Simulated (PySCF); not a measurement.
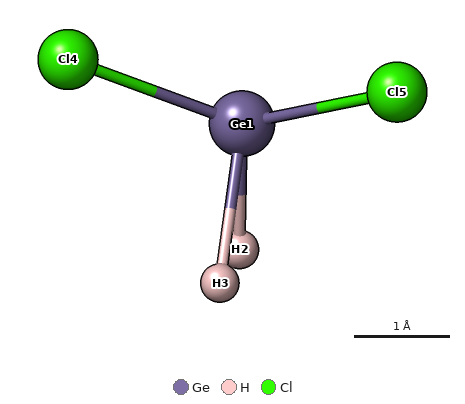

**Figure 1.** The structure (ball-and-stick view, seen at a tilt; atoms are numbered from 1 in the order of the input). Sticks mark near contacts. Bond lengths as drawn: Cl–Ge 2.14 Å and Ge–H 1.54 to 1.77 Å.

## GeH2Cl2: a changed input and its effect

System: GeH2Cl2.
Method of run A: RKS B3LYP-D4/6-31G, density fitting (PySCF 2.14.0).

The geometry comes from this level: PBE0-D4/def2-TZVP. Text and figures count atoms from 1; the logs count them from 0 in places.

## Input file, run A
```python
import json, numpy as np
from pyscf import gto, scf, dft, mp, cc
EV, BOHR = 27.211386245988, 0.529177210903
mol = gto.M(atom="""
Ge -0.509675 -0.243812 -0.010478
H 0.374843 -1.114473 -0.918885
H 1.187905 -0.142808 -0.484855
Cl -0.082074 -0.237953 2.087396
Cl -0.971099 1.739047 -0.673278
""", basis="6-31g", charge=0, spin=0, max_memory=7225, verbose=0)
def mean_field(mol, dm=None):
    mf = dft.RKS(mol, xc="b3lypg").density_fit()
    mf.conv_tol = 1e-9; mf.grids.level = 4
    mf.kernel(dm0=dm)
    if not mf.converged: mf = mf.newton().run(mf.mo_coeff, mf.mo_occ)
    assert mf.converged
    return mf
def d4(mol):
    from pyscf.dispersion.dftd4 import DFTD4Dispersion
    real = gto.M(atom=[(mol.atom_pure_symbol(i), mol.atom_coord(i)) for i in range(5)], unit='B', charge=mol.charge, spin=None, basis='def2-svp', verbose=0)
    r = DFTD4Dispersion(real, xc="b3lyp", atm=True).get_dispersion(grad=True); return r["energy"], r["gradient"]
def energy_and_gradient(mol, dm=None):
    mf = mean_field(mol, dm); e, g = d4(mol)
    return mf, (mf.e_tot + e) * EV, (mf.nuc_grad_method().kernel()[:5] + g) * EV / BOHR
out = {}
mf = mean_field(mol); e = d4(mol)[0]
out.update(energy=(mf.e_tot + e) * EV, converged=True, dispersion=e * EV)
out['s2'] = mf.spin_square()[0]; out['nelec'] = mol.nelec
print(f"Total energy {out['energy']:.6f} eV, <S^2> {out['s2']:.4f}")
json.dump(out, open("out.json", "w"), default=float)
```

Command:
```bash
OMP_NUM_THREADS=4 python run.py
```

Hardware: 4 threads of Intel Xeon, 31 GiB of memory available, shared host.

## Output (run A)
```
Total energy -81582.590507 eV, <S^2> 0.0000
```

The input of run B differs as follows (lines with − go, lines with + come):
```diff
-Ge -0.509675 -0.243812 -0.010478
-H 0.374843 -1.114473 -0.918885
-H 1.187905 -0.142808 -0.484855
-Cl -0.082074 -0.237953 2.087396
-Cl -0.971099 1.739047 -0.673278
+Ge -1.335897 -0.031273 0.395108
+H 1.016807 -1.257521 -1.251973
+H 1.381877 -0.678312 -0.951778
+Cl -0.109230 0.072261 2.198307
+Cl -0.970319 1.959206 -0.425423
```

Predict how the results change.

With the same method and basis, run B lies 65.9 kcal/mol lower.

## Output (run B)
```
Total energy -81585.447538 eV, <S^2> 0.0000
```

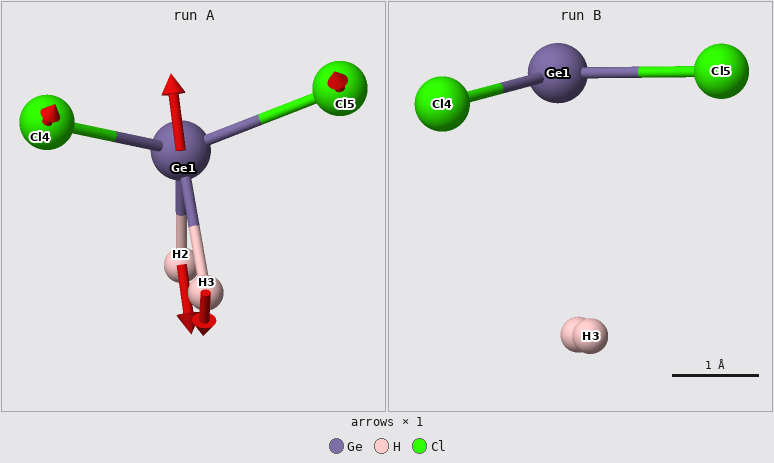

**Figure 2.** The two input geometries at one scale (ball-and-stick view, seen at a tilt). The red arrows on the first give the shifts of the atoms after the best rigid fit, at true length. The atom that moves furthest after the best rigid fit is Ge1 (0.91 Å). Largest moves by element: Ge 0.91 Å, H 0.83 Å, Cl 0.30 Å. Among the contacts that change: Ge1–H2 1.538 → 3.123 Å, Ge1–H3 1.766 → 3.101 Å, H2–H3 1.339 → 0.748 Å, Ge1–Cl4 2.141 → 2.183 Å.

## The two runs side by side

```csv
quantity,run A,run B
outcome,converged,converged
total energy (hartree),−2998.104902,−2998.209896
basis functions,57,57
wall time (shared host),1.7 s,1.8 s
```
